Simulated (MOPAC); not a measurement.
Geometry relaxation, with input and output: C2H8BGa (part 1 of 2)

- system: C2H8BGa, SMILES [BH2][GaH][CH2]C
- method: PM6, closed shell (MOPAC 23.2.5)

The geometry comes from this level: GFN2-xTB.

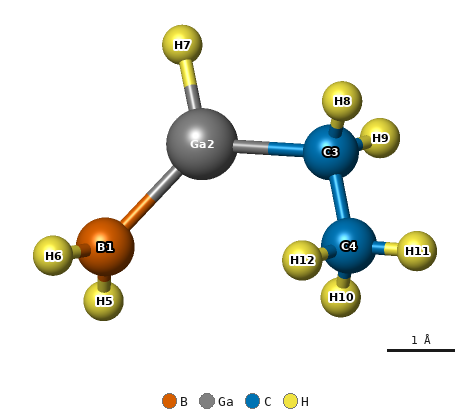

The structure as given in the input (ball-and-stick view, seen at a tilt; atoms are numbered from 1 in the order of the input). Sticks mark near contacts. Bond lengths as drawn: B–Ga 2.11 Å, B–H 1.17 Å, C–C 1.54 Å, C–Ga 2.06 Å, C–H 1.09 to 1.10 Å and Ga–H 1.62 Å.

### Summary

- outcome: converged
- total energy: −17.084298 hartree
- dispersion energy: 0.000000 hartree
- heat of formation: 88.35 kcal/mol
- basis functions: 24
- largest force: 0.020 eV/Å
- HOMO: −8.72 eV
- LUMO: −0.21 eV
- dipole moment: 1.32 D
- hardware: 1 thread of Arm Neoverse N1, 98 GiB of memory available, shared host
- peak memory: 0.11 GiB

### Notes

MOPAC's energies along a path are heats of formation.

### Input file (mol.mop)
```
PM6 CYCLES=400 GNORM=1 EF DISP AUX(PRECISION=9) THREADS=1

[BH2][GaH][CH2]C
B -0.399450 1 2.271280 1 -0.880290 1
Ga 1.028760 1 0.873830 1 -0.206820 1
C 0.669170 1 -1.047490 1 0.447100 1
C -0.833830 1 -1.361310 1 0.416760 1
H -0.788510 1 2.267400 1 -1.986690 1
H -0.894820 1 3.048920 1 -0.155990 1
H 2.614750 1 1.216840 1 -0.145990 1
H 1.052130 1 -1.188060 1 1.467350 1
H 1.206870 1 -1.776020 1 -0.175330 1
H -1.227310 1 -1.263890 1 -0.598000 1
H -1.042200 1 -2.374760 1 0.762790 1
H -1.385550 1 -0.666740 1 1.055110 1
```

Run as:
```bash
mopac mol.mop
```

### What the program printed
```
MOPAC v23.2.5
PM6 CALCULATION RESULTS

 *  PM6        - The PM6 Hamiltonian to be used
 *  EF         - USE EF ROUTINE FOR MINIMUM SEARCH
 *  THREADS=1  - MULTI-THREADING NOT USED
 *  CYCLES=    - DO A MAXIMUM OF 400 STEPS
 *  GNORM      - EXIT WHEN GRADIENT NORM DROPS BELOW 1.000
 *  AUX        - OUTPUT AUXILIARY INFORMATION
 *  DISP       - PRINT DISPERSION AND HYDROGEN BOND ENERGIES
PM6 CYCLES=400 GNORM=1 EF DISP AUX(PRECISION=9) THREADS=1

 [BH2][GaH][CH2]C
   ATOM   CHEMICAL          X               Y               Z
  NUMBER   SYMBOL      (ANGSTROMS)     (ANGSTROMS)     (ANGSTROMS)

     1       B         -0.39945000  *   2.27128000  *  -0.88029000  *
     2      Ga          1.02876000  *   0.87383000  *  -0.20682000  *
     3       C          0.66917000  *  -1.04749000  *   0.44710000  *
     4       C         -0.83383000  *  -1.36131000  *   0.41676000  *
     5       H         -0.78851000  *   2.26740000  *  -1.98669000  *
     6       H         -0.89482000  *   3.04892000  *  -0.15599000  *
     7       H          2.61475000  *   1.21684000  *  -0.14599000  *
     8       H          1.05213000  *  -1.18806000  *   1.46735000  *
     9       H          1.20687000  *  -1.77602000  *  -0.17533000  *
    10       H         -1.22731000  *  -1.26389000  *  -0.59800000  *
    11       H         -1.04220000  *  -2.37476000  *   0.76279000  *
    12       H         -1.38555000  *  -0.66674000  *   1.05511000  *

          CARTESIAN COORDINATES

    NO.       ATOM           X           Y           Z

     1         B         -0.3995      2.2713     -0.8803
     2        Ga          1.0288      0.8738     -0.2068
     3         C          0.6692     -1.0475      0.4471
     4         C         -0.8338     -1.3613      0.4168
     5         H         -0.7885      2.2674     -1.9867
     6         H         -0.8948      3.0489     -0.1560
     7         H          2.6147      1.2168     -0.1460
     8         H          1.0521     -1.1881      1.4674
     9         H          1.2069     -1.7760     -0.1753
    10         H         -1.2273     -1.2639     -0.5980
    11         H         -1.0422     -2.3748      0.7628
    12         H         -1.3856     -0.6667      1.0551

           Empirical Formula: C2 H8 B Ga  =    12 atoms

      MOLECULAR POINT GROUP   :   Cs

      RHF CALCULATION, NO. OF DOUBLY OCCUPIED LEVELS = 11

          Geometry optimization using EF

          DIAGONAL MATRIX USED AS START HESSIAN
```

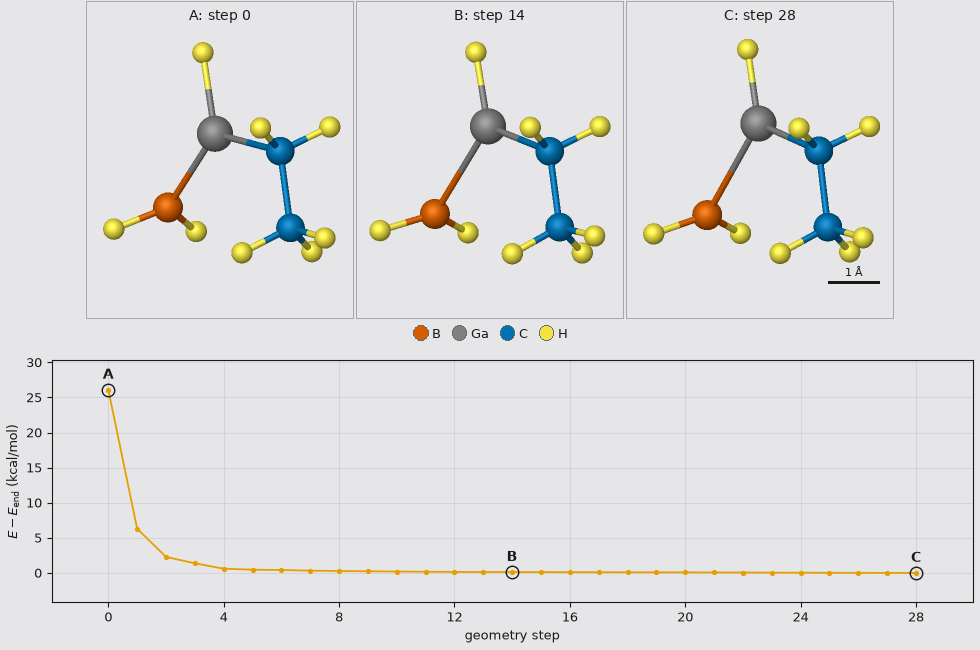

Frames of the relaxation (ball-and-stick view, seen at a tilt) above the curves, on which the letters mark them (steps are counted from 0).

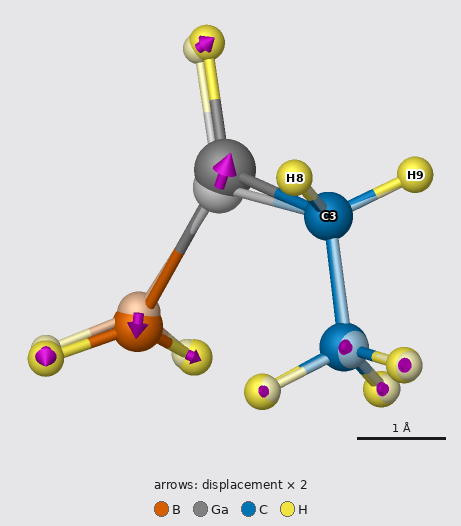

Start (faint) and end (solid) with the displacements as pink arrows, magnified 2 times (ball-and-stick view, seen at a tilt). The two geometries are laid on each other by the best rigid fit. Over 28 geometry steps the energy falls by 26.1 kcal/mol. The largest force component goes from 6.2 to 0.016 eV/Å. The atom that moves furthest after the best rigid fit is Ga2 (0.23 Å). Largest moves by element: Ga 0.23 Å, H 0.15 Å, B 0.15 Å, C 0.08 Å. Among the contacts that change: B1–Ga2 2.109 → 2.447 Å, Ga2–H7 1.624 → 1.491 Å, Ga2–C3 2.061 → 1.973 Å, C3–H8 1.099 → 1.114 Å. Among the angles that change: H5–B1–H6 116.4° → 130.5°, B1–Ga2–C3 126.9° → 116.9°, C3–Ga2–H7 110.8° → 118.1°. (Atoms are counted from 1 in the order of the input.)

```
 CYCLE:     1 TIME:   0.000 TIME LEFT:  2.00D  GRAD.:   241.146 HEAT:  114.4398
 CYCLE:     2 TIME:   0.000 TIME LEFT:  2.00D  GRAD.:    99.046 HEAT:  94.64914
 CYCLE:     3 TIME:   0.008 TIME LEFT:  2.00D  GRAD.:    69.421 HEAT:  90.62635
 CYCLE:     4 TIME:   0.008 TIME LEFT:  2.00D  GRAD.:    41.304 HEAT:  89.71911
 CYCLE:     5 TIME:   0.000 TIME LEFT:  2.00D  GRAD.:    16.594 HEAT:  88.94675
 CYCLE:     6 TIME:   0.008 TIME LEFT:  2.00D  GRAD.:    10.020 HEAT:  88.80845
 CYCLE:     7 TIME:   0.000 TIME LEFT:  2.00D  GRAD.:    13.587 HEAT:  88.76355
 CYCLE:     8 TIME:   0.000 TIME LEFT:  2.00D  GRAD.:     9.504 HEAT:  88.66708
 CYCLE:     9 TIME:   0.008 TIME LEFT:  2.00D  GRAD.:     7.135 HEAT:  88.61767
 CYCLE:    10 TIME:   0.000 TIME LEFT:  2.00D  GRAD.:     7.117 HEAT:  88.58185
 CYCLE:    11 TIME:   0.000 TIME LEFT:  2.00D  GRAD.:     4.893 HEAT:  88.53895
 CYCLE:    12 TIME:   0.000 TIME LEFT:  2.00D  GRAD.:     3.404 HEAT:  88.51479
 CYCLE:    13 TIME:   0.008 TIME LEFT:  2.00D  GRAD.:     3.314 HEAT:  88.49084
 CYCLE:    14 TIME:   0.000 TIME LEFT:  2.00D  GRAD.:     3.091 HEAT:  88.47838
 CYCLE:    15 TIME:   0.000 TIME LEFT:  2.00D  GRAD.:     2.453 HEAT:  88.46789
 CYCLE:    16 TIME:   0.008 TIME LEFT:  2.00D  GRAD.:     2.064 HEAT:  88.45972
 CYCLE:    17 TIME:   0.000 TIME LEFT:  2.00D  GRAD.:     2.477 HEAT:  88.44949
 CYCLE:    18 TIME:   0.000 TIME LEFT:  2.00D  GRAD.:     1.895 HEAT:  88.44302
 CYCLE:    19 TIME:   0.008 TIME LEFT:  2.00D  GRAD.:     1.583 HEAT:  88.43719
 CYCLE:    20 TIME:   0.000 TIME LEFT:  2.00D  GRAD.:     1.888 HEAT:  88.42883
 CYCLE:    21 TIME:   0.000 TIME LEFT:  2.00D  GRAD.:     2.180 HEAT:  88.42256
 CYCLE:    22 TIME:   0.008 TIME LEFT:  2.00D  GRAD.:     2.539 HEAT:  88.41185
 CYCLE:    23 TIME:   0.000 TIME LEFT:  2.00D  GRAD.:     2.267 HEAT:  88.40545
 CYCLE:    24 TIME:   0.000 TIME LEFT:  2.00D  GRAD.:     3.267 HEAT:  88.38520
 CYCLE:    25 TIME:   0.000 TIME LEFT:  2.00D  GRAD.:     2.321 HEAT:  88.37812
 CYCLE:    26 TIME:   0.008 TIME LEFT:  2.00D  GRAD.:     2.605 HEAT:  88.36418
 CYCLE:    27 TIME:   0.000 TIME LEFT:  2.00D  GRAD.:     1.856 HEAT:  88.35930
 CYCLE:    28 TIME:   0.000 TIME LEFT:  2.00D  GRAD.:     1.276 HEAT:  88.34932
 CYCLE:    29 TIME:   0.008 TIME LEFT:  2.00D  GRAD.:     0.911 HEAT:  88.34653

     GRADIENT =  0.91147 IS LESS THAN CUTOFF =  1.00000

 -------------------------------------------------------------------------------
 PM6 CYCLES=400 GNORM=1 EF DISP AUX(PRECISION=9) THREADS=1

 [BH2][GaH][CH2]C

     GEOMETRY OPTIMISED USING EIGENVECTOR FOLLOWING (EF).
     SCF FIELD WAS ACHIEVED

                              PM6 CALCULATION

          FINAL HEAT OF FORMATION =         88.34653 KCAL/MOL =     369.64190 KJ/MOL

          TOTAL ENERGY            =     -10720.55847 KCAL/MOL = ELECTRONIC ENERGY + CORE-CORE REPULSION
          ENERGY OF ATOMS         =      10808.90501 KCAL/MOL
                              SUM =         88.34653 KCAL/MOL
          DISPERSION ENERGY       =          0.00000 KCAL/MOL
                              SUM =         88.34653 KCAL/MOL = FINAL HEAT OF FORMATION

          TOTAL ENERGY            =       -464.88742 EV
          ELECTRONIC ENERGY       =      -1628.03809 EV
          CORE-CORE REPULSION     =       1163.15067 EV
          COSMO AREA              =        132.33 SQUARE ANGSTROMS
          COSMO VOLUME            =        120.79 CUBIC ANGSTROMS

          GRADIENT NORM           =          0.91147          =       0.26312 PER ATOM
          IONIZATION POTENTIAL    =          8.718564 EV
          HOMO LUMO ENERGIES (EV) =         -8.719 -0.208
          NO. OF FILLED LEVELS    =         11
          MOLECULAR WEIGHT        =        112.6302         POINT GROUP:  Cs

          MOLECULAR DIMENSIONS (Angstroms)

            Atom       Atom       Distance
            H    11    H     6     5.35369
            H     7    H    12     4.16673
            H     5    H     8     3.34107

          SCF CALCULATIONS        =         34

          WALL-CLOCK TIME         =      0.086 SECONDS
          COMPUTATION TIME        =      0.091 SECONDS

   ATOM   CHEMICAL          X               Y               Z
  NUMBER   SYMBOL      (ANGSTROMS)     (ANGSTROMS)     (ANGSTROMS)

     1       B         -0.61185776  *   2.29804074  *  -0.90786667  *
     2      Ga          1.17816940  *   0.80152746  *  -0.16997842  *
     3       C          0.64388454  *  -0.99777429  *   0.43864430  *
     4       C         -0.84957132  *  -1.27946104  *   0.38297256  *
     5       H         -0.88214428  *   2.20484934  *  -2.04924030  *
     6       H         -1.06349136  *   2.98931033  *  -0.06932432  *
     7       H          2.62851183  *   1.14544361  *  -0.15774524  *
     8       H          1.01311326  *  -1.14311699  *   1.47987922  *
     9       H          1.18840443  *  -1.75169331  *  -0.17471297  *
    10       H         -1.26359976  *  -1.19810595  *  -0.62943414  *
    11       H         -1.05760334  *  -2.30601139  *   0.71905425  *
    12       H         -1.43336010  *  -0.61738796  *   1.03446565  *

                             CARTESIAN COORDINATES

   1    B       -0.611857762     2.298040739    -0.907866675
   2   Ga        1.178169401     0.801527462    -0.169978419
   3    C        0.643884538    -0.997774289     0.438644301
   4    C       -0.849571324    -1.279461045     0.382972555
   5    H       -0.882144279     2.204849343    -2.049240302
   6    H       -1.063491360     2.989310329    -0.069324322
   7    H        2.628511833     1.145443607    -0.157745243
   8    H        1.013113255    -1.143116988     1.479879218
   9    H        1.188404430    -1.751693314    -0.174712973
  10    H       -1.263599762    -1.198105950    -0.629434139
  11    H       -1.057603342    -2.306011390     0.719054253
  12    H       -1.433360102    -0.617387958     1.034465645

           Empirical Formula: C2 H8 B Ga  =    12 atoms

      MOLECULAR POINT GROUP   :   Cs

                  EIGENVALUES
 -26.56654 -21.18592 -17.09229 -16.03787 -14.75553 -14.06245 -12.66802 -12.28636
 -11.67942 -10.50482  -8.71856  -0.20768   0.15656   0.90213   3.36749   4.02472
   4.65970   5.14760   5.80418   6.02147   6.02961   6.34850   6.67711   7.05422

              NET ATOMIC CHARGES AND DIPOLE CONTRIBUTIONS
```
